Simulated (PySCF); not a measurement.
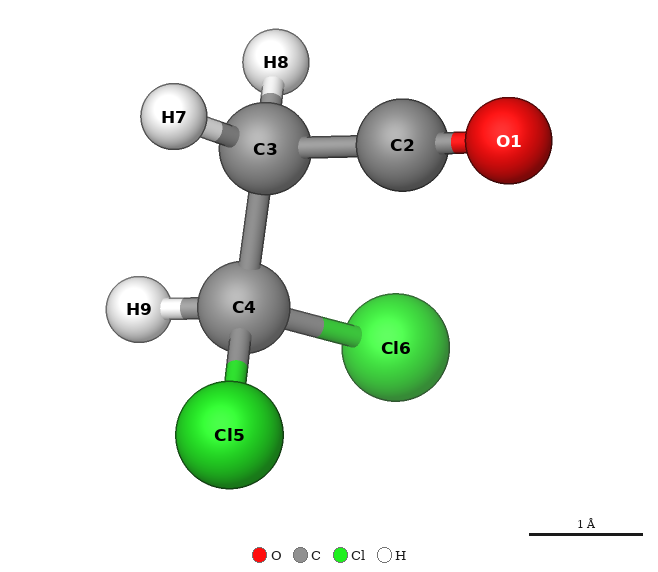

The view is orthographic, and the bar gives the scale. The species has charge +1 and is a spin singlet. The geometry was computed by an optimisation with PBE0-D3(BJ)/def2-SVP. No frequency run is at hand to confirm it as a minimum.

Write Cartesian coordinates in Å in the frame of the picture: x to the right, y up, z towards the viewer, origin at the mean of the atomic positions.

```xyz
9
C3H3Cl2O
O    1.93   0.74   1.41
C    0.98   0.70   0.83
C   -0.24   0.67   0.07
C   -0.44  -0.75  -0.51
Cl  -0.56  -1.89   0.83
Cl   0.92  -1.11  -1.58
H   -1.06   0.96   0.76
H   -0.15   1.44  -0.72
H   -1.37  -0.77  -1.09
```

Time and hardware: the PBE0-D3(BJ)/def2-SVP geometry optimisation behind this (9 atoms in its input) needed 25 s (wall time) on one thread (processor not recorded).
